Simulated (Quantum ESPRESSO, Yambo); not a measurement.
Related calculations, starting from SnS (puckered monolayer (GeS type)).

The cell holds 4 atoms: 2 Sn and 2 S. Cell: a = 4.294 Å, b = 4.084 Å, c = 14.000 Å, α = 90.0°, β = 90.0°, γ = 90.0°. Vacuum lies along c.

```xyz
4
Lattice="4.2938 0.0000 0.0000 0.0000 4.0839 0.0000 0.0000 0.0000 14.0000" Properties=species:S:1:pos:R:3
Sn    0.3772    0.0000    8.4217
S     2.1991    2.0419    8.1551
Sn    2.5240    2.0419    5.5783
S     0.0522    0.0000    5.8449
```

The structure was relaxed with PBE. The runs that relaxed it are not among those shown.

Bethe-Salpeter runs on one mesh (6×6×1) under biaxial strain per length, each on levels shifted by its own G0W0 run. Program: Yambo 5.3.0.

```
 run  strain (%)  binding (eV)  lowest exciton (eV)
-2 %          -2         0.774                1.688
-1 %          -1         0.799                1.855
+0 %           0         0.825                2.007
+2 %           2         0.837                2.065
```

Q: Fit the last column against the strain by a parabola and predict the withheld run, +1 % (strain = 1). How good is the prediction?

A parabola y = a + b x + c x² by least squares on 4 rows; the slopes between neighbouring rows, +0.1670, +0.1519 and +0.0288 eV per %, show how far the series bends.

lowest exciton: 1.996 +0.0960 x −0.0304 x² eV, with an r.m.s. residual of 0.010 eV. It predicts 2.062 eV; the run gave 2.050 eV, a miss of −0.012 eV, 3 % of the range of the series. The prediction is good.

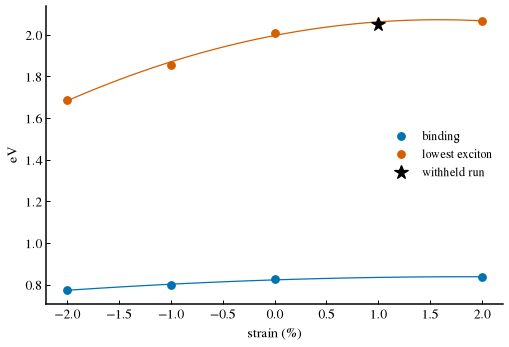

The fit and the withheld run.

At zero strain the line moves by +96 meV per % and the binding by +16, so the direct gap moves by their sum, +112. One mesh does not settle the size of the binding.

Limits: not at the basis limit; no spin-orbit coupling.

Wall times in the study that this comes from, which may hold more runs than are used here (PBE, SnS, 4 atoms, cutoff 84 Ry), on shared hosts:

| program | run | k-mesh | bands | hardware | runs | wall time |
| --- | --- | --- | --- | --- | --- | --- |
| Quantum ESPRESSO's pw.x | SCF | 8×8×1 | – | 4 MPI ranks of Arm Neoverse V2 | 5 | 70 to 77 s each |
| Quantum ESPRESSO's pw.x | states at fixed density | 6×6×1 | 97 | 4 MPI ranks of Arm Neoverse V2 | 5 | 60 to 73 s each |

Each time is that of one step. Some steps read the files of earlier runs, which need not all be listed here.

[Paths, hosts, dates, memory and timing lines, banners, echoed tables and standing remarks are left out of the program output.]

[Logs are printed without paths, hosts, clocks, repeated set-up lines and the standing remarks that a program may print on its own settings, such as how far it seeks lower states.]

[Runs of the session that timed out or met a known fault of the program may be left out.]

[Hosts, paths, dates, database ids (printed as entryN), source tags and the programs' standing remarks are cut or masked in the printed files.]

[This study's Quantum ESPRESSO runs used version 7.5.]
